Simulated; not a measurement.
# Run report: AlSiH₄ClO₂, molecular dynamics (part 1 of 3)

The run: molecular dynamics of AlSiH₄ClO₂. Method and program: RKS BLYP-D4/6-31G.

One setting was made poor on purpose. It belongs to a series of runs on one base structure; here: dynamics from the start. Figures and captions count atoms from 1; the log counts them from 0 in places.

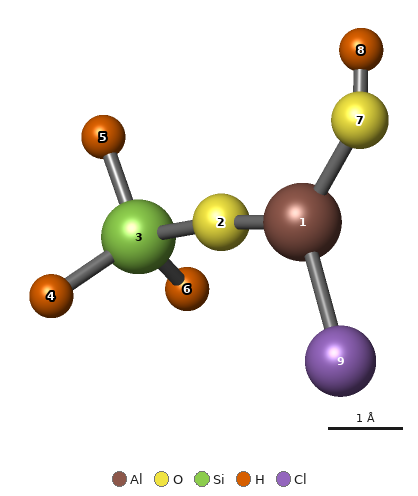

Figure 1. The structure as given in the input (ball-and-stick view, seen at a tilt; atoms are numbered from 1 in the order of the input). Sticks mark near contacts. Bond lengths as drawn: Al–Cl 2.19 Å, Al–O 1.70 to 1.72 Å, H–O 0.97 Å, H–Si 1.51 Å and O–Si 1.72 Å.

### Results in brief

- outcome: finished
- mean temperature over the second half: 380389 K
- trajectory: 40 steps, 100 fs
- ensemble: nve
- temperature in the input: 1000.0 K
- time step: 2.5 fs
- potential energy (last step): −31143.9448 eV
- mean-field energy (last step): −31143.5585 eV
- largest force (length of the vector) (last step): 2.780 eV/Å
- hardware: 1 thread of AMD EPYC (Zen 5), 32 GiB of memory available, shared host
- wall time: 97 s
- peak memory: 0.14 GiB

### Remarks

A deliberately poor setting: time step. So short a trajectory is not equilibrated. The integration failed: the conserved energy drifts or the temperature runs away, so the later frames and the averages aren't results; the time step is too long for this system.

### Input
```yaml
crystal:
  periodic: [false, false, false]
  atoms:
    - { symbol: Al, position_ang: [-0.194688, -0.134018, -0.320572] }
    - { symbol: O, position_ang: [-0.690737, -0.320382, 1.297389] }
    - { symbol: Si, position_ang: [-1.372942, -0.466843, 2.864507] }
    - { symbol: H, position_ang: [-2.581119, -1.374633, 2.818173] }
    - { symbol: H, position_ang: [-0.344456, -1.058039, 3.802528] }
    - { symbol: H, position_ang: [-1.782736, 0.896871, 3.372519] }
    - { symbol: O, position_ang: [1.408884, -0.325224, -0.903438] }
    - { symbol: H, position_ang: [2.282703, -0.545713, -0.541775] }
    - { symbol: Cl, position_ang: [-1.67621, 0.395382, -1.846231] }
basis:
  gaussian: { orbitals: "6-31G" }
hamiltonian:
  xc: blyp
  dispersion: d4
md:
  timestep: 2.5
  n_steps: 40
  ensemble: nve
  temperature: 1000.0
  initial_velocities: maxwell_boltzmann
  seed: 570327
```

Run as:
```bash
dft run input.yaml --threads 1 --pin off --max-ram 2048MiB --backend cpu --events-out ev --progress --plain --runs-dir out
```

### The program's output
```
Engine: dft, x86_64-unknown-linux-gnu
Functional definition: BLYP
  parameter beta = 0.0042
  parameter a = 0.04918
  parameter b = 0.132
  parameter c = 0.2533
  parameter d = 0.349
  exchange = b88_x(beta = beta)
  correlation = lyp_c(a = a, b = b, c = c, d = d)
766 factors; integrals over basis functions are off by at most 1.6e-4 eV
mean field evaluation 1: about -31141.6166 eV, gradient 8.9e1 eV
mean field evaluation 2: about -31022.9592 eV, gradient 2.3e2 eV
mean field evaluation 4: about -31154.7329 eV, gradient 2.3e1 eV
mean field evaluation 8: about -31156.2652 eV, gradient 2.2e-1 eV
mean field evaluation 16: about -31156.2598 eV, gradient 3.9e-5 eV
mean field -31156.25978692 eV, -1144.9714286979 hartree, gradient 3.9e-5 eV, S^2 0.000000; 0 other end points of the search recorded, 0 dependent functions left out
the calculation of the forces begins
reference -31156.26018431 eV, -1144.9714433018 hartree; 32, 32 occupied and 33, 33 virtual orbitals, 766 factors
md step     0: t =     0.00 fs  T =  1000.0 K  F+E_penalty+E_count = -31156.67839224 eV  E_kin = 0.904820 eV  conserved = -31155.77357224 eV  (26 SCF iters)
these checks for a lower state are left out or cut short: starts, cluster_reference, orbital_swaps, neighbouring_geometries, increment
766 factors; integrals over basis functions are off by at most 1.8e-4 eV
mean field -31155.94240955 eV, -1144.9597652946 hartree, gradient 2.3e-5 eV, S^2 0.000000; 0 other end points of the search recorded, 0 dependent functions left out
[... from here on the field's lines of each further geometry are left out, up to the last ...]
md step     1: t =     2.50 fs  T =   782.8 K  F+E_penalty+E_count = -31156.36771257 eV  E_kin = 0.708252 eV  conserved = -31155.65946030 eV  (28 SCF iters, 9 dispersion substeps)
md step     2: t =     5.00 fs  T =   617.1 K  F+E_penalty+E_count = -31156.27095939 eV  E_kin = 0.558400 eV  conserved = -31155.71255944 eV  (27 SCF iters, 9 dispersion substeps)
md step     3: t =     7.50 fs  T =   658.6 K  F+E_penalty+E_count = -31156.32285700 eV  E_kin = 0.595883 eV  conserved = -31155.72697450 eV  (28 SCF iters, 9 dispersion substeps)
md step     4: t =    10.00 fs  T =   699.5 K  F+E_penalty+E_count = -31156.33601328 eV  E_kin = 0.632966 eV  conserved = -31155.70304721 eV  (28 SCF iters, 9 dispersion substeps)
md step     5: t =    12.50 fs  T =   509.4 K  F+E_penalty+E_count = -31156.15639425 eV  E_kin = 0.460946 eV  conserved = -31155.69544776 eV  (29 SCF iters, 9 dispersion substeps)
md step     6: t =    15.00 fs  T =   636.1 K  F+E_penalty+E_count = -31156.21286095 eV  E_kin = 0.575545 eV  conserved = -31155.63731618 eV  (28 SCF iters, 9 dispersion substeps)
md step     7: t =    17.50 fs  T =   685.8 K  F+E_penalty+E_count = -31156.04840521 eV  E_kin = 0.620513 eV  conserved = -31155.42789239 eV  (28 SCF iters, 9 dispersion substeps)
md step     8: t =    20.00 fs  T =   642.9 K  F+E_penalty+E_count = -31156.04896205 eV  E_kin = 0.581748 eV  conserved = -31155.46721404 eV  (28 SCF iters, 9 dispersion substeps)
md step     9: t =    22.50 fs  T =   816.1 K  F+E_penalty+E_count = -31155.31338408 eV  E_kin = 0.738448 eV  conserved = -31154.57493637 eV  (29 SCF iters, 9 dispersion substeps)
md step    10: t =    25.00 fs  T =  2484.5 K  F+E_penalty+E_count = -31154.30920370 eV  E_kin = 2.247993 eV  conserved = -31152.06121060 eV  (34 SCF iters, 9 dispersion substeps)
md step    11: t =    27.50 fs  T =   741.3 K  F+E_penalty+E_count = -31152.80670568 eV  E_kin = 0.670715 eV  conserved = -31152.13599109 eV  (29 SCF iters, 11 dispersion substeps)
md step    12: t =    30.00 fs  T =   583.3 K  F+E_penalty+E_count = -31152.62491626 eV  E_kin = 0.527789 eV  conserved = -31152.09712732 eV  (31 SCF iters, 11 dispersion substeps)
md step    13: t =    32.50 fs  T =  2114.2 K  F+E_penalty+E_count = -31154.00156480 eV  E_kin = 1.912971 eV  conserved = -31152.08859356 eV  (31 SCF iters, 11 dispersion substeps)
md step    14: t =    35.00 fs  T =  2812.1 K  F+E_penalty+E_count = -31156.07398095 eV  E_kin = 2.544438 eV  conserved = -31153.52954336 eV  (35 SCF iters, 11 dispersion substeps)
md step    15: t =    37.50 fs  T = 88232.1 K  F+E_penalty+E_count = -31142.25305790 eV  E_kin = 79.834197 eV  conserved = -31062.41886085 eV  (34 SCF iters, 11 dispersion substeps)
md step    16: t =    40.00 fs  T = 386062.7 K  F+E_penalty+E_count = -31149.73734174 eV  E_kin = 349.317278 eV  conserved = -30800.42006368 eV  (236 SCF iters, 59 dispersion substeps)
md step    17: t =    42.50 fs  T = 385876.8 K  F+E_penalty+E_count = -31149.63112193 eV  E_kin = 349.149056 eV  conserved = -30800.48206574 eV  (93 SCF iters, 103 dispersion substeps)
md step    18: t =    45.00 fs  T = 385100.0 K  F+E_penalty+E_count = -31148.83249018 eV  E_kin = 348.446136 eV  conserved = -30800.38635456 eV  (59 SCF iters, 103 dispersion substeps)
md step    19: t =    47.50 fs  T = 384443.5 K  F+E_penalty+E_count = -31148.32169886 eV  E_kin = 347.852125 eV  conserved = -30800.46957387 eV  (57 SCF iters, 103 dispersion substeps)
md step    20: t =    50.00 fs  T = 383501.1 K  F+E_penalty+E_count = -31147.42258227 eV  E_kin = 346.999422 eV  conserved = -30800.42316047 eV  (52 SCF iters, 103 dispersion substeps)
md step    21: t =    52.50 fs  T = 382472.4 K  F+E_penalty+E_count = -31146.46525567 eV  E_kin = 346.068662 eV  conserved = -30800.39659335 eV  (50 SCF iters, 103 dispersion substeps)
md step    22: t =    55.00 fs  T = 381786.4 K  F+E_penalty+E_count = -31145.84845446 eV  E_kin = 345.447934 eV  conserved = -30800.40052002 eV  (54 SCF iters, 103 dispersion substeps)
md step    23: t =    57.50 fs  T = 381359.4 K  F+E_penalty+E_count = -31145.49713775 eV  E_kin = 345.061641 eV  conserved = -30800.43549695 eV  (54 SCF iters, 103 dispersion substeps)
md step    24: t =    60.00 fs  T = 380749.3 K  F+E_penalty+E_count = -31144.92715272 eV  E_kin = 344.509614 eV  conserved = -30800.41753883 eV  (60 SCF iters, 103 dispersion substeps)
md step    25: t =    62.50 fs  T = 380401.6 K  F+E_penalty+E_count = -31144.61239255 eV  E_kin = 344.194985 eV  conserved = -30800.41740747 eV  (64 SCF iters, 103 dispersion substeps)
md step    26: t =    65.00 fs  T = 380308.6 K  F+E_penalty+E_count = -31144.55020935 eV  E_kin = 344.110856 eV  conserved = -30800.43935326 eV  (83 SCF iters, 103 dispersion substeps)
md step    27: t =    67.50 fs  T = 379989.6 K  F+E_penalty+E_count = -31144.22766451 eV  E_kin = 343.822166 eV  conserved = -30800.40549807 eV  (84 SCF iters, 103 dispersion substeps)
md step    28: t =    70.00 fs  T = 379861.2 K  F+E_penalty+E_count = -31144.10938633 eV  E_kin = 343.705978 eV  conserved = -30800.40340790 eV  (82 SCF iters, 103 dispersion substeps)
md step    29: t =    72.50 fs  T = 379986.7 K  F+E_penalty+E_count = -31144.24297415 eV  E_kin = 343.819597 eV  conserved = -30800.42337742 eV  (85 SCF iters, 103 dispersion substeps)
md step    30: t =    75.00 fs  T = 380013.4 K  F+E_penalty+E_count = -31144.30377930 eV  E_kin = 343.843696 eV  conserved = -30800.46008363 eV  (137 SCF iters, 103 dispersion substeps)
md step    31: t =    77.50 fs  T = 379834.3 K  F+E_penalty+E_count = -31144.04378485 eV  E_kin = 343.681694 eV  conserved = -30800.36209044 eV  (140 SCF iters, 103 dispersion substeps)
md step    32: t =    80.00 fs  T = 380000.0 K  F+E_penalty+E_count = -31144.28980243 eV  E_kin = 343.831622 eV  conserved = -30800.45818051 eV  (140 SCF iters, 103 dispersion substeps)
md step    33: t =    82.50 fs  T = 379858.2 K  F+E_penalty+E_count = -31144.11855056 eV  E_kin = 343.703315 eV  conserved = -30800.41523569 eV  (141 SCF iters, 103 dispersion substeps)
md step    34: t =    85.00 fs  T = 379666.8 K  F+E_penalty+E_count = -31143.93084970 eV  E_kin = 343.530107 eV  conserved = -30800.40074250 eV  (170 SCF iters, 103 dispersion substeps)
md step    35: t =    87.50 fs  T = 379711.8 K  F+E_penalty+E_count = -31143.97922526 eV  E_kin = 343.570869 eV  conserved = -30800.40835664 eV  (202 SCF iters, 103 dispersion substeps)
md step    36: t =    90.00 fs  T = 379822.4 K  F+E_penalty+E_count = -31144.12240901 eV  E_kin = 343.670884 eV  conserved = -30800.45152457 eV  (232 SCF iters, 103 dispersion substeps)
md step    37: t =    92.50 fs  T = 379607.2 K  F+E_penalty+E_count = -31143.85726739 eV  E_kin = 343.476202 eV  conserved = -30800.38106523 eV  (168 SCF iters, 103 dispersion substeps)
md step    38: t =    95.00 fs  T = 379744.3 K  F+E_penalty+E_count = -31144.06148651 eV  E_kin = 343.600235 eV  conserved = -30800.46125159 eV  (189 SCF iters, 103 dispersion substeps)
md step    39: t =    97.50 fs  T = 379819.6 K  F+E_penalty+E_count = -31144.10862177 eV  E_kin = 343.668369 eV  conserved = -30800.44025234 eV  (221 SCF iters, 103 dispersion substeps)
the calculation of the forces begins
reference -31143.55850883 eV, -1144.5046653374 hartree; 32, 32 occupied and 33, 33 virtual orbitals, 760 factors
760 factors; integrals over basis functions are off by at most 1.7e-4 eV
mean field evaluation 672: about -31143.5579 eV, gradient 6.4e-11 eV
mean field evaluation 704: about -31143.5579 eV, gradient 1.1e-5 eV
mean field evaluation 736: about -31143.5579 eV, gradient 4.2e-4 eV
mean field evaluation 768: about -31143.5579 eV, gradient 3.5e-5 eV
mean field evaluation 800: about -31143.5578 eV, gradient 5.2e-3 eV
mean field evaluation 832: about -31143.5496 eV, gradient 1.2e0 eV
mean field evaluation 864: about -31143.5577 eV, gradient 7.8e-4 eV
mean field -31143.55792321 eV, -1144.5046438163 hartree, gradient 6.4e-11 eV, S^2 0.000000; 9 other end points of the search recorded, 0 dependent functions left out
the calculation of the forces begins
reference -31143.55850883 eV, -1144.5046653374 hartree; 32, 32 occupied and 33, 33 virtual orbitals, 760 factors
md step    40: t =   100.00 fs  T = 379667.2 K  F+E_penalty+E_count = -31143.94422074 eV  E_kin = 343.530480 eV  conserved = -30800.41374102 eV  (897 SCF iters, 103 dispersion substeps)
```

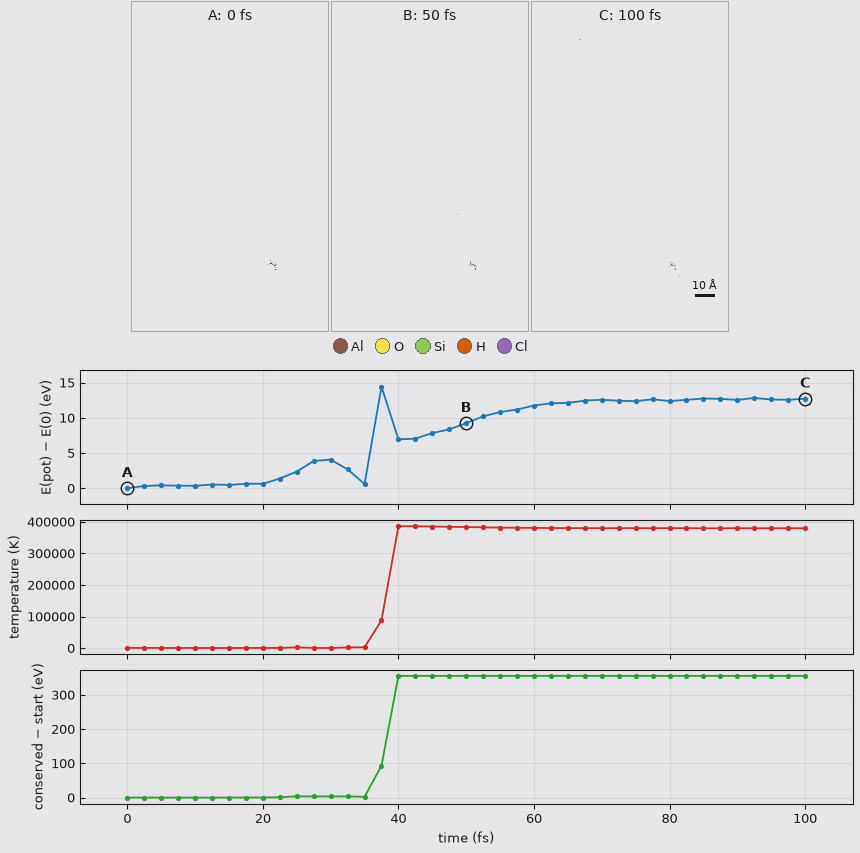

Figure 2. Frames of the molecular dynamics (ball-and-stick, seen at a tilt) above the curves, on which the letters mark them. The trajectory kept here has 41 frames over 100 fs. The temperature starts at 1000 K, ranges from 509 to 386063 K and averages 380389 K over the second half. The potential energy ends 12.734 eV above its first value. The conserved quantity stays within 360 eV. After an unweighted best fit of the last frame on the first, the root-mean-square displacement is 48.57 Å, and H8 has moved furthest (136.70 Å).

```
Total energy: -31143.94480636 eV, -1144.5188615098 hartree
Atom 0 at     0.062785    -0.128029    -0.700142 Å, force    -0.246634     0.262719    -1.144179 eV/Å
Atom 1 at    -0.076544    -0.397976     0.967931 Å, force     0.797655    -0.085812    -0.101821 eV/Å
Atom 2 at    -1.324434    -0.315215     2.115914 Å, force    -0.985563     1.442909     2.162618 eV/Å
Atom 3 at    -2.526128    -1.085305     1.602306 Å, force    -0.014869     0.205737     0.053219 eV/Å
Atom 4 at    -0.789659    -0.969676     3.382655 Å, force    -0.157087     0.085770    -0.143688 eV/Å
Atom 5 at    -1.665975     1.313835     2.519263 Å, force     0.280667    -1.885544    -0.603730 eV/Å
Atom 6 at    -1.116233     3.526707    -7.995387 Å, force     0.003758    -0.002324     0.004008 eV/Å
Atom 7 at    36.979043   -67.112302   137.193432 Å, force     0.000001     0.000002     0.000000 eV/Å
Atom 8 at    -2.026979     0.437482    -1.460546 Å, force     0.322071    -0.023457    -0.226427 eV/Å
Dipole moment:     1.023784    -1.682583     3.232428 e Å
```

### Trajectory as extended XYZ (Å, eV, eV/Å), 41 frames, from step=0 to step=40
```
9
Properties=species:S:1:pos:R:3:forces:R:3 step=0 time_fs=0.0 energy=-31156.67839 temperature=1000.0
Al   -0.1947   -0.1340   -0.3206   -0.0008  -0.0003   0.0024
O    -0.6907   -0.3204    1.2974    0.0006   0.0002  -0.0018
Si   -1.3729   -0.4668    2.8645    0.0002   0.0000  -0.0006
H    -2.5811   -1.3746    2.8182    0.0000   0.0002   0.0001
H    -0.3445   -1.0580    3.8025    0.0000   0.0001   0.0001
H    -1.7827    0.8969    3.3725   -0.0002  -0.0001   0.0001
O     1.4089   -0.3252   -0.9034    0.0003   0.0000  -0.0002
H     2.2827   -0.5457   -0.5418    0.0004  -0.0001   0.0000
Cl   -1.6762    0.3954   -1.8462   -0.0004   0.0001  -0.0001
```
